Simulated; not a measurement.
## Run report: AlNH4Cl2, molecular dynamics (part 1 of 4)

AlNH4Cl2, computed with RKS PBE0/def2-SVP.

It belongs to a series of runs on one base structure; here: dynamics from the highest image of the converged band. Figures and captions count atoms from 1; the log counts them from 0 in places.

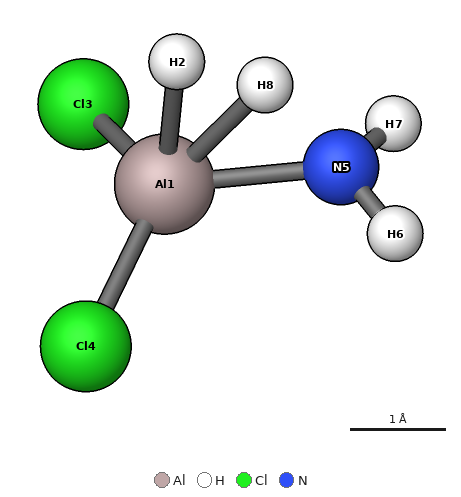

**Figure 1.** The structure as given in the input (ball-and-stick view, seen at a tilt; atoms are numbered from 1 in the order of the input). Sticks mark near contacts. Bond lengths as drawn: Al–Cl 2.10 Å, Al–H 1.79 to 1.80 Å, Al–N 1.87 Å and H–N 1.02 Å.

**Input file**
```yaml
crystal:
  periodic: [false, false, false]
  atoms:
    - { symbol: Al, position_ang: [0.057283, -0.415877, -0.049116] }
    - { symbol: H, position_ang: [-0.155995, 0.064493, 1.669191] }
    - { symbol: Cl, position_ang: [1.921559, 0.300884, -0.704126] }
    - { symbol: Cl, position_ang: [-1.710715, 0.048218, -1.085919] }
    - { symbol: "N", position_ang: [0.086361, -2.081984, 0.803433] }
    - { symbol: H, position_ang: [-0.69858, -2.728982, 0.745173] }
    - { symbol: H, position_ang: [0.952414, -2.607172, 0.914454] }
    - { symbol: H, position_ang: [-0.084327, -0.92568, 1.659609] }
basis:
  gaussian: { orbitals: def2-SVP }
hamiltonian:
  xc: pbe0
md:
  timestep: 0.5
  n_steps: 200
  ensemble: nve
  temperature: 300.0
  initial_velocities: maxwell_boltzmann
  seed: 5346
```

Run on 2 threads of Intel Xeon (Sapphire Rapids), 32 GiB of memory available, shared host.

Run as:
```bash
dft run input.yaml --threads 2 --pin off --max-ram 3072MiB --backend cpu --events-out ev --progress --plain --runs-dir out
```

**What the program printed**
```
Engine: dft, x86_64-unknown-linux-gnu
Functional definition: PBE0
  parameter a = 0.25
  parameter kappa = 0.804
  parameter beta = 0.06672455060314922
  exchange = (1 - a)*pbe_x(kappa = kappa, mu = beta*pi^2/3) + a*exact_x
  correlation = pbe_c(beta = beta)
892 factors; integrals over basis functions are off by at most 3.2e-4 eV
mean field evaluation 1: about -33171.9388 eV, gradient 4.9e1 eV
mean field evaluation 2: about -33164.5474 eV, gradient 7.3e1 eV
mean field evaluation 4: about -33176.8412 eV, gradient 2.1e0 eV
mean field evaluation 8: about -33176.8654 eV, gradient 9.3e-2 eV
mean field -33176.86545231 eV, -1219.2273172853 hartree, gradient 5.1e-5 eV, S^2 0.000000; 0 other end points of the search recorded, 0 dependent functions left out
the calculation of the forces begins
reference -33176.86547914 eV, -1219.2273182714 hartree; 29, 29 occupied and 59, 59 virtual orbitals, 892 factors
md step     0: t =     0.00 fs  T =   300.0 K  F+E_penalty+E_count = -33176.86545231 eV  E_kin = 0.232668 eV  conserved = -33176.63278431 eV  (24 SCF iters)
these checks for a lower state are left out or cut short: starts, cluster_reference, orbital_swaps, neighbouring_geometries, increment
892 factors; integrals over basis functions are off by at most 3.1e-4 eV
mean field evaluation 16: about -33176.8464 eV, gradient 8.6e-1 eV
mean field -33176.86333829 eV, -1219.2272395964 hartree, gradient 5.6e-6 eV, S^2 0.000000; 0 other end points of the search recorded, 0 dependent functions left out
the calculation of the forces begins
reference -33176.86336512 eV, -1219.2272405825 hartree; 29, 29 occupied and 59, 59 virtual orbitals, 892 factors
md step     1: t =     0.50 fs  T =   297.4 K  F+E_penalty+E_count = -33176.86333829 eV  E_kin = 0.230616 eV  conserved = -33176.63272208 eV  (28 SCF iters)
[... from here on the SCF iterations and repeated set-up lines of each step are left out, up to the last step ...]
md step     2: t =     1.00 fs  T =   290.4 K  F+E_penalty+E_count = -33176.85775790 eV  E_kin = 0.225185 eV  conserved = -33176.63257327 eV  (29 SCF iters)
md step     3: t =     1.50 fs  T =   281.8 K  F+E_penalty+E_count = -33176.85098749 eV  E_kin = 0.218591 eV  conserved = -33176.63239605 eV  (28 SCF iters)
md step     4: t =     2.00 fs  T =   275.3 K  F+E_penalty+E_count = -33176.84574723 eV  E_kin = 0.213483 eV  conserved = -33176.63226417 eV  (28 SCF iters)
md step     5: t =     2.50 fs  T =   273.2 K  F+E_penalty+E_count = -33176.84407862 eV  E_kin = 0.211850 eV  conserved = -33176.63222816 eV  (28 SCF iters)
md step     6: t =     3.00 fs  T =   276.3 K  F+E_penalty+E_count = -33176.84658192 eV  E_kin = 0.214294 eV  conserved = -33176.63228748 eV  (28 SCF iters)
md step     7: t =     3.50 fs  T =   283.7 K  F+E_penalty+E_count = -33176.85241799 eV  E_kin = 0.220021 eV  conserved = -33176.63239715 eV  (28 SCF iters)
md step     8: t =     4.00 fs  T =   293.3 K  F+E_penalty+E_count = -33176.85998732 eV  E_kin = 0.227487 eV  conserved = -33176.63250063 eV  (28 SCF iters)
md step     9: t =     4.50 fs  T =   303.3 K  F+E_penalty+E_count = -33176.86780047 eV  E_kin = 0.235237 eV  conserved = -33176.63256340 eV  (28 SCF iters)
md step    10: t =     5.00 fs  T =   312.6 K  F+E_penalty+E_count = -33176.87503681 eV  E_kin = 0.242453 eV  conserved = -33176.63258412 eV  (29 SCF iters)
md step    11: t =     5.50 fs  T =   321.1 K  F+E_penalty+E_count = -33176.88160708 eV  E_kin = 0.249026 eV  conserved = -33176.63258103 eV  (28 SCF iters)
md step    12: t =     6.00 fs  T =   329.2 K  F+E_penalty+E_count = -33176.88790005 eV  E_kin = 0.255332 eV  conserved = -33176.63256826 eV  (28 SCF iters)
md step    13: t =     6.50 fs  T =   337.8 K  F+E_penalty+E_count = -33176.89455643 eV  E_kin = 0.262016 eV  conserved = -33176.63254064 eV  (28 SCF iters)
md step    14: t =     7.00 fs  T =   348.1 K  F+E_penalty+E_count = -33176.90248718 eV  E_kin = 0.270004 eV  conserved = -33176.63248279 eV  (28 SCF iters)
md step    15: t =     7.50 fs  T =   361.8 K  F+E_penalty+E_count = -33176.91299929 eV  E_kin = 0.280596 eV  conserved = -33176.63240294 eV  (28 SCF iters)
md step    16: t =     8.00 fs  T =   380.6 K  F+E_penalty+E_count = -33176.92756362 eV  E_kin = 0.295204 eV  conserved = -33176.63235929 eV  (28 SCF iters)
md step    17: t =     8.50 fs  T =   405.5 K  F+E_penalty+E_count = -33176.94690276 eV  E_kin = 0.314471 eV  conserved = -33176.63243186 eV  (26 SCF iters)
md step    18: t =     9.00 fs  T =   434.8 K  F+E_penalty+E_count = -33176.96986484 eV  E_kin = 0.337227 eV  conserved = -33176.63263807 eV  (24 SCF iters)
md step    19: t =     9.50 fs  T =   464.7 K  F+E_penalty+E_count = -33176.99326182 eV  E_kin = 0.360378 eV  conserved = -33176.63288393 eV  (28 SCF iters)
md step    20: t =    10.00 fs  T =   490.3 K  F+E_penalty+E_count = -33177.01330725 eV  E_kin = 0.380281 eV  conserved = -33176.63302622 eV  (28 SCF iters)
md step    21: t =    10.50 fs  T =   509.0 K  F+E_penalty+E_count = -33177.02773942 eV  E_kin = 0.394748 eV  conserved = -33176.63299100 eV  (23 SCF iters)
md step    22: t =    11.00 fs  T =   521.1 K  F+E_penalty+E_count = -33177.03695148 eV  E_kin = 0.404130 eV  conserved = -33176.63282155 eV  (23 SCF iters)
md step    23: t =    11.50 fs  T =   529.6 K  F+E_penalty+E_count = -33177.04339579 eV  E_kin = 0.410769 eV  conserved = -33176.63262719 eV  (23 SCF iters)
md step    24: t =    12.00 fs  T =   538.3 K  F+E_penalty+E_count = -33177.04997835 eV  E_kin = 0.417481 eV  conserved = -33176.63249776 eV  (23 SCF iters)
md step    25: t =    12.50 fs  T =   549.6 K  F+E_penalty+E_count = -33177.05867579 eV  E_kin = 0.426212 eV  conserved = -33176.63246393 eV  (23 SCF iters)
md step    26: t =    13.00 fs  T =   564.1 K  F+E_penalty+E_count = -33177.07000702 eV  E_kin = 0.437493 eV  conserved = -33176.63251353 eV  (23 SCF iters)
md step    27: t =    13.50 fs  T =   580.9 K  F+E_penalty+E_count = -33177.08317088 eV  E_kin = 0.450544 eV  conserved = -33176.63262723 eV  (28 SCF iters)
md step    28: t =    14.00 fs  T =   597.7 K  F+E_penalty+E_count = -33177.09636360 eV  E_kin = 0.463574 eV  conserved = -33176.63278927 eV  (28 SCF iters)
md step    29: t =    14.50 fs  T =   611.4 K  F+E_penalty+E_count = -33177.10711168 eV  E_kin = 0.474147 eV  conserved = -33176.63296419 eV  (29 SCF iters)
md step    30: t =    15.00 fs  T =   618.7 K  F+E_penalty+E_count = -33177.11293450 eV  E_kin = 0.479869 eV  conserved = -33176.63306532 eV  (29 SCF iters)
md step    31: t =    15.50 fs  T =   618.6 K  F+E_penalty+E_count = -33177.11272133 eV  E_kin = 0.479750 eV  conserved = -33176.63297164 eV  (28 SCF iters)
md step    32: t =    16.00 fs  T =   613.5 K  F+E_penalty+E_count = -33177.10845307 eV  E_kin = 0.475815 eV  conserved = -33176.63263768 eV  (24 SCF iters)
md step    33: t =    16.50 fs  T =   610.4 K  F+E_penalty+E_count = -33177.10560185 eV  E_kin = 0.473367 eV  conserved = -33176.63223504 eV  (23 SCF iters)
md step    34: t =    17.00 fs  T =   616.6 K  F+E_penalty+E_count = -33177.11034771 eV  E_kin = 0.478245 eV  conserved = -33176.63210235 eV  (23 SCF iters)
md step    35: t =    17.50 fs  T =   634.6 K  F+E_penalty+E_count = -33177.12459225 eV  E_kin = 0.492169 eV  conserved = -33176.63242338 eV  (23 SCF iters)
md step    36: t =    18.00 fs  T =   658.1 K  F+E_penalty+E_count = -33177.14341184 eV  E_kin = 0.510430 eV  conserved = -33176.63298192 eV  (24 SCF iters)
md step    37: t =    18.50 fs  T =   676.8 K  F+E_penalty+E_count = -33177.15826440 eV  E_kin = 0.524904 eV  conserved = -33176.63336060 eV  (29 SCF iters)
md step    38: t =    19.00 fs  T =   683.2 K  F+E_penalty+E_count = -33177.16316960 eV  E_kin = 0.529847 eV  conserved = -33176.63332271 eV  (26 SCF iters)
md step    39: t =    19.50 fs  T =   677.5 K  F+E_penalty+E_count = -33177.15838794 eV  E_kin = 0.525443 eV  conserved = -33176.63294471 eV  (29 SCF iters)
md step    40: t =    20.00 fs  T =   666.6 K  F+E_penalty+E_count = -33177.14947215 eV  E_kin = 0.516996 eV  conserved = -33176.63247622 eV  (23 SCF iters)
md step    41: t =    20.50 fs  T =   659.4 K  F+E_penalty+E_count = -33177.14353805 eV  E_kin = 0.511381 eV  conserved = -33176.63215685 eV  (23 SCF iters)
md step    42: t =    21.00 fs  T =   662.0 K  F+E_penalty+E_count = -33177.14551297 eV  E_kin = 0.513397 eV  conserved = -33176.63211602 eV  (24 SCF iters)
md step    43: t =    21.50 fs  T =   675.2 K  F+E_penalty+E_count = -33177.15602545 eV  E_kin = 0.523670 eV  conserved = -33176.63235554 eV  (23 SCF iters)
md step    44: t =    22.00 fs  T =   694.4 K  F+E_penalty+E_count = -33177.17131581 eV  E_kin = 0.538540 eV  conserved = -33176.63277590 eV  (23 SCF iters)
md step    45: t =    22.50 fs  T =   711.3 K  F+E_penalty+E_count = -33177.18483049 eV  E_kin = 0.551626 eV  conserved = -33176.63320409 eV  (28 SCF iters)
md step    46: t =    23.00 fs  T =   717.7 K  F+E_penalty+E_count = -33177.19002939 eV  E_kin = 0.556607 eV  conserved = -33176.63342225 eV  (28 SCF iters)
md step    47: t =    23.50 fs  T =   709.9 K  F+E_penalty+E_count = -33177.18382199 eV  E_kin = 0.550578 eV  conserved = -33176.63324448 eV  (28 SCF iters)
md step    48: t =    24.00 fs  T =   691.9 K  F+E_penalty+E_count = -33177.16927673 eV  E_kin = 0.536593 eV  conserved = -33176.63268384 eV  (23 SCF iters)
md step    49: t =    24.50 fs  T =   674.4 K  F+E_penalty+E_count = -33177.15512975 eV  E_kin = 0.523053 eV  conserved = -33176.63207648 eV  (23 SCF iters)
md step    50: t =    25.00 fs  T =   668.8 K  F+E_penalty+E_count = -33177.15056914 eV  E_kin = 0.518676 eV  conserved = -33176.63189336 eV  (23 SCF iters)
md step    51: t =    25.50 fs  T =   678.3 K  F+E_penalty+E_count = -33177.15834367 eV  E_kin = 0.526064 eV  conserved = -33176.63227962 eV  (24 SCF iters)
md step    52: t =    26.00 fs  T =   696.0 K  F+E_penalty+E_count = -33177.17268231 eV  E_kin = 0.539786 eV  conserved = -33176.63289593 eV  (24 SCF iters)
md step    53: t =    26.50 fs  T =   710.3 K  F+E_penalty+E_count = -33177.18418895 eV  E_kin = 0.550897 eV  conserved = -33176.63329175 eV  (24 SCF iters)
md step    54: t =    27.00 fs  T =   713.4 K  F+E_penalty+E_count = -33177.18657370 eV  E_kin = 0.553291 eV  conserved = -33176.63328227 eV  (29 SCF iters)
md step    55: t =    27.50 fs  T =   704.9 K  F+E_penalty+E_count = -33177.17969345 eV  E_kin = 0.546730 eV  conserved = -33176.63296334 eV  (29 SCF iters)
md step    56: t =    28.00 fs  T =   690.8 K  F+E_penalty+E_count = -33177.16832798 eV  E_kin = 0.535790 eV  conserved = -33176.63253784 eV  (24 SCF iters)
md step    57: t =    28.50 fs  T =   679.3 K  F+E_penalty+E_count = -33177.15906600 eV  E_kin = 0.526869 eV  conserved = -33176.63219740 eV  (23 SCF iters)
md step    58: t =    29.00 fs  T =   677.1 K  F+E_penalty+E_count = -33177.15720884 eV  E_kin = 0.525126 eV  conserved = -33176.63208272 eV  (23 SCF iters)
md step    59: t =    29.50 fs  T =   686.3 K  F+E_penalty+E_count = -33177.16449082 eV  E_kin = 0.532232 eV  conserved = -33176.63225862 eV  (26 SCF iters)
md step    60: t =    30.00 fs  T =   703.3 K  F+E_penalty+E_count = -33177.17810390 eV  E_kin = 0.545431 eV  conserved = -33176.63267313 eV  (23 SCF iters)
md step    61: t =    30.50 fs  T =   720.1 K  F+E_penalty+E_count = -33177.19163302 eV  E_kin = 0.558503 eV  conserved = -33176.63312976 eV  (22 SCF iters)
md step    62: t =    31.00 fs  T =   728.3 K  F+E_penalty+E_count = -33177.19819910 eV  E_kin = 0.564858 eV  conserved = -33176.63334097 eV  (23 SCF iters)
md step    63: t =    31.50 fs  T =   724.3 K  F+E_penalty+E_count = -33177.19482891 eV  E_kin = 0.561718 eV  conserved = -33176.63311057 eV  (28 SCF iters)
md step    64: t =    32.00 fs  T =   712.5 K  F+E_penalty+E_count = -33177.18518761 eV  E_kin = 0.552615 eV  conserved = -33176.63257262 eV  (23 SCF iters)
md step    65: t =    32.50 fs  T =   703.0 K  F+E_penalty+E_count = -33177.17736450 eV  E_kin = 0.545186 eV  conserved = -33176.63217850 eV  (23 SCF iters)
md step    66: t =    33.00 fs  T =   702.7 K  F+E_penalty+E_count = -33177.17723443 eV  E_kin = 0.544964 eV  conserved = -33176.63227072 eV  (23 SCF iters)
md step    67: t =    33.50 fs  T =   710.2 K  F+E_penalty+E_count = -33177.18354272 eV  E_kin = 0.550839 eV  conserved = -33176.63270377 eV  (22 SCF iters)
md step    68: t =    34.00 fs  T =   718.0 K  F+E_penalty+E_count = -33177.18991301 eV  E_kin = 0.556861 eV  conserved = -33176.63305164 eV  (22 SCF iters)
md step    69: t =    34.50 fs  T =   719.4 K  F+E_penalty+E_count = -33177.19099500 eV  E_kin = 0.557924 eV  conserved = -33176.63307126 eV  (23 SCF iters)
md step    70: t =    35.00 fs  T =   713.6 K  F+E_penalty+E_count = -33177.18624896 eV  E_kin = 0.553417 eV  conserved = -33176.63283166 eV  (23 SCF iters)
md step    71: t =    35.50 fs  T =   704.8 K  F+E_penalty+E_count = -33177.17916774 eV  E_kin = 0.546630 eV  conserved = -33176.63253735 eV  (23 SCF iters)
md step    72: t =    36.00 fs  T =   698.7 K  F+E_penalty+E_count = -33177.17425981 eV  E_kin = 0.541909 eV  conserved = -33176.63235080 eV  (23 SCF iters)
md step    73: t =    36.50 fs  T =   699.0 K  F+E_penalty+E_count = -33177.17446218 eV  E_kin = 0.542123 eV  conserved = -33176.63233914 eV  (23 SCF iters)
md step    74: t =    37.00 fs  T =   705.9 K  F+E_penalty+E_count = -33177.17997322 eV  E_kin = 0.547480 eV  conserved = -33176.63249345 eV  (23 SCF iters)
md step    75: t =    37.50 fs  T =   716.4 K  F+E_penalty+E_count = -33177.18834541 eV  E_kin = 0.555593 eV  conserved = -33176.63275214 eV  (23 SCF iters)
md step    76: t =    38.00 fs  T =   725.3 K  F+E_penalty+E_count = -33177.19552034 eV  E_kin = 0.562521 eV  conserved = -33176.63299946 eV  (23 SCF iters)
md step    77: t =    38.50 fs  T =   728.1 K  F+E_penalty+E_count = -33177.19775479 eV  E_kin = 0.564685 eV  conserved = -33176.63306958 eV  (23 SCF iters)
md step    78: t =    39.00 fs  T =   723.8 K  F+E_penalty+E_count = -33177.19420310 eV  E_kin = 0.561372 eV  conserved = -33176.63283117 eV  (22 SCF iters)
md step    79: t =    39.50 fs  T =   717.3 K  F+E_penalty+E_count = -33177.18871423 eV  E_kin = 0.556342 eV  conserved = -33176.63237257 eV  (22 SCF iters)
md step    80: t =    40.00 fs  T =   717.1 K  F+E_penalty+E_count = -33177.18822934 eV  E_kin = 0.556162 eV  conserved = -33176.63206767 eV  (23 SCF iters)
md step    81: t =    40.50 fs  T =   728.4 K  F+E_penalty+E_count = -33177.19719626 eV  E_kin = 0.564937 eV  conserved = -33176.63225968 eV  (22 SCF iters)
md step    82: t =    41.00 fs  T =   747.7 K  F+E_penalty+E_count = -33177.21271149 eV  E_kin = 0.579877 eV  conserved = -33176.63283421 eV  (26 SCF iters)
md step    83: t =    41.50 fs  T =   764.5 K  F+E_penalty+E_count = -33177.22621807 eV  E_kin = 0.592905 eV  conserved = -33176.63331290 eV  (27 SCF iters)
md step    84: t =    42.00 fs  T =   769.9 K  F+E_penalty+E_count = -33177.23043817 eV  E_kin = 0.597084 eV  conserved = -33176.63335387 eV  (27 SCF iters)
md step    85: t =    42.50 fs  T =   762.8 K  F+E_penalty+E_count = -33177.22456908 eV  E_kin = 0.591576 eV  conserved = -33176.63299329 eV  (27 SCF iters)
md step    86: t =    43.00 fs  T =   749.8 K  F+E_penalty+E_count = -33177.21400090 eV  E_kin = 0.581507 eV  conserved = -33176.63249439 eV  (23 SCF iters)
md step    87: t =    43.50 fs  T =   740.5 K  F+E_penalty+E_count = -33177.20643109 eV  E_kin = 0.574310 eV  conserved = -33176.63212074 eV  (22 SCF iters)
md step    88: t =    44.00 fs  T =   742.3 K  F+E_penalty+E_count = -33177.20772073 eV  E_kin = 0.575692 eV  conserved = -33176.63202856 eV  (23 SCF iters)
md step    89: t =    44.50 fs  T =   757.0 K  F+E_penalty+E_count = -33177.21932535 eV  E_kin = 0.587073 eV  conserved = -33176.63225216 eV  (23 SCF iters)
md step    90: t =    45.00 fs  T =   780.1 K  F+E_penalty+E_count = -33177.23770388 eV  E_kin = 0.604992 eV  conserved = -33176.63271171 eV  (23 SCF iters)
md step    91: t =    45.50 fs  T =   802.5 K  F+E_penalty+E_count = -33177.25564148 eV  E_kin = 0.622425 eV  conserved = -33176.63321623 eV  (23 SCF iters)
md step    92: t =    46.00 fs  T =   814.7 K  F+E_penalty+E_count = -33177.26536631 eV  E_kin = 0.631875 eV  conserved = -33176.63349081 eV  (27 SCF iters)
md step    93: t =    46.50 fs  T =   811.7 K  F+E_penalty+E_count = -33177.26285492 eV  E_kin = 0.629559 eV  conserved = -33176.63329601 eV  (28 SCF iters)
md step    94: t =    47.00 fs  T =   797.7 K  F+E_penalty+E_count = -33177.25131996 eV  E_kin = 0.618663 eV  conserved = -33176.63265736 eV  (28 SCF iters)
md step    95: t =    47.50 fs  T =   784.6 K  F+E_penalty+E_count = -33177.24051720 eV  E_kin = 0.608519 eV  conserved = -33176.63199798 eV  (23 SCF iters)
md step    96: t =    48.00 fs  T =   784.5 K  F+E_penalty+E_count = -33177.24029904 eV  E_kin = 0.608444 eV  conserved = -33176.63185504 eV  (23 SCF iters)
md step    97: t =    48.50 fs  T =   800.0 K  F+E_penalty+E_count = -33177.25281120 eV  E_kin = 0.620479 eV  conserved = -33176.63233184 eV  (23 SCF iters)
md step    98: t =    49.00 fs  T =   822.6 K  F+E_penalty+E_count = -33177.27098792 eV  E_kin = 0.637990 eV  conserved = -33176.63299807 eV  (22 SCF iters)
md step    99: t =    49.50 fs  T =   839.9 K  F+E_penalty+E_count = -33177.28473185 eV  E_kin = 0.651362 eV  conserved = -33176.63336995 eV  (28 SCF iters)
md step   100: t =    50.00 fs  T =   844.4 K  F+E_penalty+E_count = -33177.28816189 eV  E_kin = 0.654866 eV  conserved = -33176.63329638 eV  (28 SCF iters)
md step   101: t =    50.50 fs  T =   837.1 K  F+E_penalty+E_count = -33177.28217973 eV  E_kin = 0.649255 eV  conserved = -33176.63292454 eV  (28 SCF iters)
md step   102: t =    51.00 fs  T =   825.2 K  F+E_penalty+E_count = -33177.27245179 eV  E_kin = 0.639958 eV  conserved = -33176.63249404 eV  (28 SCF iters)
md step   103: t =    51.50 fs  T =   816.8 K  F+E_penalty+E_count = -33177.26571290 eV  E_kin = 0.633509 eV  conserved = -33176.63220415 eV  (26 SCF iters)
md step   104: t =    52.00 fs  T =   818.0 K  F+E_penalty+E_count = -33177.26654565 eV  E_kin = 0.634375 eV  conserved = -33176.63217072 eV  (22 SCF iters)
md step   105: t =    52.50 fs  T =   829.2 K  F+E_penalty+E_count = -33177.27548364 eV  E_kin = 0.643071 eV  conserved = -33176.63241219 eV  (23 SCF iters)
```
